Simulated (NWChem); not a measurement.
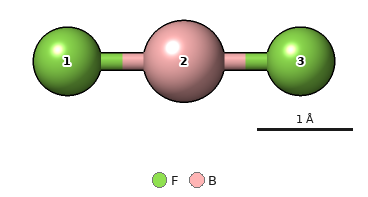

The structure as given in the input (ball-and-stick view, seen on its broad side; atoms are numbered from 1 in the order of the input).

## Geometry relaxation, with input and output: BF₂ (charge +1) (part 1 of 4)

System: BF₂, charge +1, SMILES F[B+]F.
Method: B3LYP/def2-SVP, RKS (NWChem 7.3.0).

The geometry comes from this level: PBE0-D4/def2-TZVP.

### Output
```
Northwest Computational Chemistry Package (NWChem) 7.3.0
             --------------------------------------------------------

           Job information
           ---------------

    nwchem branch   = 7.3.0
    use scalapack   = T
    input           = test.nw
    prefix          = test.
    data base       = ./test.db
    status          = startup
    nproc           =        1

           Memory information
           ------------------

    heap     =     72089594 doubles =      550.0 Mbytes
    stack    =     72089599 doubles =      550.0 Mbytes
    global   =    144179200 doubles =     1100.0 Mbytes (distinct from heap & stack)
    total    =    288358393 doubles =     2200.0 Mbytes
    verify   = yes
    hardfail = no

           Directory information
           ---------------------

  0 permanent = .
  0 scratch   = .

                                NWChem Input Module
                                -------------------

                                     BF2 B3LYP
                                     ---------

 Scaling coordinates for geometry "geometry" by  1.889725989
 (inverse scale =  0.529177249)

 ORDER OF PRIMARY AXIS IS BEING SET TO 4
 D4H symmetry detected

          ------
          auto-z
          ------
  autoz: insufficient variables                     2                    3
     1 autoz failed with cvr_scaling = 1.2 changing to 1.3
  autoz: insufficient variables                     2                    3
     2 autoz failed with cvr_scaling = 1.3 changing to 1.4
  autoz: insufficient variables                     2                    3
     3 autoz failed with cvr_scaling = 1.4 changing to 1.5
  autoz: insufficient variables                     2                    3
     4 autoz failed with cvr_scaling = 1.5 changing to 1.6
  autoz: insufficient variables                     2                    3
     5 autoz failed with cvr_scaling = 1.6 changing to 1.7
  autoz: insufficient variables                     2                    3

 AUTOZ failed to generate good internal coordinates.
 Cartesian coordinates will be used in optimizations.

                             Geometry "geometry" -> ""
                             -------------------------

 Output coordinates in angstroms (scale by  1.889725989 to convert to a.u.)

  No.       Tag          Charge          X              Y              Z
 ---- ---------------- ---------- -------------- -------------- --------------
    1 F                    9.0000     0.00000000     0.00000000     1.22644900
    2 B                    5.0000     0.00000000     0.00000000     0.00000000
    3 F                    9.0000     0.00000000     0.00000000    -1.22644900

      Atomic Mass
      -----------

      F                 18.998400
      B                 11.009310

 Effective nuclear repulsion energy (a.u.)      56.3069733658

            Nuclear Dipole moment (a.u.)
            ----------------------------
        X                 Y               Z
 ---------------- ---------------- ----------------
     0.0000000000     0.0000000000     0.0000000000

      Symmetry information
      --------------------

 Group name             D4h
 Group number             28
 Group order              16
 No. of unique centers     2

      Symmetry unique atoms

     1    2

            XYZ format geometry
            -------------------
     3
 geometry
 F                     0.00000000     0.00000000     1.22644900
 B                     0.00000000     0.00000000     0.00000000
 F                     0.00000000     0.00000000    -1.22644900

 ==============================================================================
                                internuclear distances
 ------------------------------------------------------------------------------
       center one      |      center two      | atomic units |  angstroms
 ------------------------------------------------------------------------------
    2 B                |   1 F                |     2.31765  |     1.22645
    3 F                |   2 B                |     2.31765  |     1.22645
 ------------------------------------------------------------------------------
                         number of included internuclear distances:          2
 ==============================================================================

 ==============================================================================
                                 internuclear angles
 ------------------------------------------------------------------------------
        center 1       |       center 2       |       center 3       |  degrees
 ------------------------------------------------------------------------------
    1 F                |   2 B                |   3 F                |   180.00
 ------------------------------------------------------------------------------
                            number of included internuclear angles:          1
 ==============================================================================

                      Basis "ao basis" -> "" (spherical)
                      -----
  [basis functions not shown]

 Summary of "ao basis" -> "" (spherical)
 ------------------------------------------------------------------------------
       Tag                 Description            Shells   Functions and Types
 ---------------- ------------------------------  ------  ---------------------
 F                          def2-SVP                 6       14   3s2p1d
 B                          def2-SVP                 6       14   3s2p1d

                           NWChem Geometry Optimization
                           ----------------------------

                                     BF2 B3LYP

 maximum gradient threshold         (gmax) =   0.000450
 rms gradient threshold             (grms) =   0.000300
 maximum cartesian step threshold   (xmax) =   0.001800
 rms cartesian step threshold       (xrms) =   0.001200
 fixed trust radius                (trust) =   0.300000
 maximum step size to saddle      (sadstp) =   0.100000
 energy precision                  (eprec) =   5.0D-06
 maximum number of steps          (nptopt) =   60
 initial hessian option           (inhess) =    0
 line search option               (linopt) =    1
 hessian update option            (modupd) =    1
 saddle point option              (modsad) =    0
 initial eigen-mode to follow     (moddir) =    0
 initial variable to follow       (vardir) =    0
 follow first negative mode     (firstneg) =    T
 apply conjugacy                    (opcg) =    F
 source of zmatrix                         =

          -------------------
          Energy Minimization
          -------------------

 Using diagonal initial Hessian

          --------
          Step   0
          --------

                         Geometry "geometry" -> "geometry"
                         ---------------------------------

 Output coordinates in angstroms (scale by  1.889725989 to convert to a.u.)

  No.       Tag          Charge          X              Y              Z
 ---- ---------------- ---------- -------------- -------------- --------------
    1 F                    9.0000     0.00000000     0.00000000     1.22644900
    2 B                    5.0000     0.00000000     0.00000000     0.00000000
    3 F                    9.0000     0.00000000     0.00000000    -1.22644900

      Atomic Mass
      -----------

      F                 18.998400
      B                 11.009310

 Effective nuclear repulsion energy (a.u.)      56.3069733658

            Nuclear Dipole moment (a.u.)
            ----------------------------
        X                 Y               Z
 ---------------- ---------------- ----------------
     0.0000000000     0.0000000000     0.0000000000

      Symmetry information
      --------------------

 Group name             D4h
 Group number             28
 Group order              16
 No. of unique centers     2

      Symmetry unique atoms

     1    2

                                 NWChem DFT Module
                                 -----------------

                                     BF2 B3LYP

  Caching 1-el integrals

 !! scf_movecs_sym_adapt:    6 vectors were symmetry contaminated

  Symmetry fudging

 !! scf_movecs_sym_adapt:    4 vectors were symmetry contaminated

   Time after variat. SCF:      0.1

     ---------------------------------------------
      Total Density - Mulliken Population Analysis
     ---------------------------------------------

    Atom       Charge   Shell Charges
 -----------   ------   -------------------------------------------------------
    1 F    9     9.19   1.99  1.23  0.59  3.80  1.57  0.01
    2 B    5     3.61   1.99  0.63  0.01  0.77  0.02  0.19
    3 F    9     9.19   1.99  1.23  0.59  3.80  1.57  0.01
   Time prior to 1st pass:      0.1

           Memory utilization after 1st SCF pass:
           Heap Space remaining (MW):       38.15            38152346
          Stack Space remaining (MW):       72.09            72089244

   convergence    iter        energy       DeltaE   RMS-Dens  Diis-err    time
 ---------------- ----- ----------------- --------- --------- ---------  ------
 d= 0,ls=0.0,diis     1   -223.8200942963 -2.80D+02  4.97D-02  2.95D+00     0.1
 d= 0,ls=0.0,diis     2   -223.2773775130  5.43D-01  3.32D-02  9.85D+00     0.2
 d= 0,ls=0.0,diis     3   -224.0792562154 -8.02D-01  1.29D-03  3.24D-03     0.2
 d= 0,ls=0.0,diis     4   -224.0796734350 -4.17D-04  2.91D-04  1.66D-04     0.2
 d= 0,ls=0.0,diis     5   -224.0796905826 -1.71D-05  2.11D-05  4.03D-06     0.3
 d= 0,ls=0.0,diis     6   -224.0796908627 -2.80D-07  7.54D-06  1.69D-07     0.3
 d= 0,ls=0.0,diis     7   -224.0796908775 -1.47D-08  1.45D-07  7.50D-11     0.4

         Total DFT energy =     -224.079690877482
      One electron energy =     -414.419244533811
           Coulomb energy =      158.711901165601
    Exchange-Corr. energy =      -24.679320875105
 Nuclear repulsion energy =       56.306973365833

 Numeric. integr. density =       22.000000001971

     Total iterative time =      0.3s

                  Occupations of the irreducible representations
                  ----------------------------------------------

                     irrep           alpha         beta
                     --------     --------     --------
                     a1g               4.0          4.0
                     a1u               0.0          0.0
                     a2g               0.0          0.0
                     a2u               3.0          3.0
                     b1g               0.0          0.0
                     b1u               0.0          0.0
                     b2g               0.0          0.0
                     b2u               0.0          0.0
                     eg                2.0          2.0
                     eu                2.0          2.0

     ---------------------------------------------
      Total Density - Mulliken Population Analysis
     ---------------------------------------------

    Atom       Charge   Shell Charges
 -----------   ------   -------------------------------------------------------
    1 F    9     8.77   1.99  1.17  0.64  3.35  1.61  0.01
    2 B    5     4.46   1.99  0.74 -0.03  1.40  0.11  0.25
    3 F    9     8.77   1.99  1.17  0.64  3.35  1.61  0.01

     -------------------------------------------
      Total Density - Lowdin Population Analysis
     -------------------------------------------

    Atom       Charge   Shell Charges
 -----------   ------   -------------------------------------------------------
    1 F    9     8.68   1.98  0.97  0.66  3.18  1.88  0.02
    2 B    5     4.64   1.96  0.45  0.13  1.20  0.39  0.52
    3 F    9     8.68   1.98  0.97  0.66  3.18  1.88  0.02

                         DFT ENERGY GRADIENTS

    atom               coordinates                        gradient
                 x          y          z           x          y          z
   1 F       0.000000   0.000000   2.317653    0.000000   0.000000  -0.003964
   2 B       0.000000   0.000000   0.000000    0.000000   0.000000   0.000000
   3 F       0.000000   0.000000  -2.317653    0.000000   0.000000   0.003964

@ ---- ---------------- -------- -------- -------- -------- -------- --------
@    0    -224.07969088  0.0D+00  0.00396  0.00187  0.00000  0.00000      0.6

                                 NWChem DFT Module
                                 -----------------

                                     BF2 B3LYP

  Caching 1-el integrals
   Time after variat. SCF:      0.6

     ---------------------------------------------
      Total Density - Mulliken Population Analysis
     ---------------------------------------------

    Atom       Charge   Shell Charges
 -----------   ------   -------------------------------------------------------
    1 F    9     8.77   1.99  1.17  0.64  3.35  1.61  0.01
    2 B    5     4.46   1.99  0.75 -0.03  1.40  0.11  0.25
    3 F    9     8.77   1.99  1.17  0.64  3.35  1.61  0.01
   Time prior to 1st pass:      0.6

           Memory utilization after 1st SCF pass:
           Heap Space remaining (MW):       38.15            38152346
          Stack Space remaining (MW):       72.09            72089244

   convergence    iter        energy       DeltaE   RMS-Dens  Diis-err    time
 ---------------- ----- ----------------- --------- --------- ---------  ------
 d= 0,ls=0.0,diis     1   -224.0796974816 -2.80D+02  3.33D-04  1.30D-04     0.6
 d= 0,ls=0.0,diis     2   -224.0797090303 -1.15D-05  6.53D-05  1.78D-05     0.7
 d= 0,ls=0.0,diis     3   -224.0797099754 -9.45D-07  3.06D-05  5.48D-06     0.7
 d= 0,ls=0.0,diis     4   -224.0797103022 -3.27D-07  1.33D-05  1.06D-06     0.7
 d= 0,ls=0.0,diis     5   -224.0797103940 -9.18D-08  2.07D-07  9.92D-11     0.8

         Total DFT energy =     -224.079710394046
      One electron energy =     -414.128539697048
           Coulomb energy =      158.570856209436
    Exchange-Corr. energy =      -24.674719873811
 Nuclear repulsion energy =       56.152692967378

 Numeric. integr. density =       22.000000009720

     Total iterative time =      0.2s

                  Occupations of the irreducible representations
                  ----------------------------------------------

                     irrep           alpha         beta
                     --------     --------     --------
                     a1g               4.0          4.0
                     a1u               0.0          0.0
                     a2g               0.0          0.0
                     a2u               3.0          3.0
                     b1g               0.0          0.0
                     b1u               0.0          0.0
                     b2g               0.0          0.0
                     b2u               0.0          0.0
                     eg                2.0          2.0
                     eu                2.0          2.0

     ---------------------------------------------
      Total Density - Mulliken Population Analysis
     ---------------------------------------------
```

Time and hardware: the NWChem run behind this (3 atoms in its input) took 11 s of wall time on one thread of Intel Xeon Platinum 8488C (Sapphire Rapids). The command was `nwchem test.nw > test.out`. The host was shared, so the time is rough.
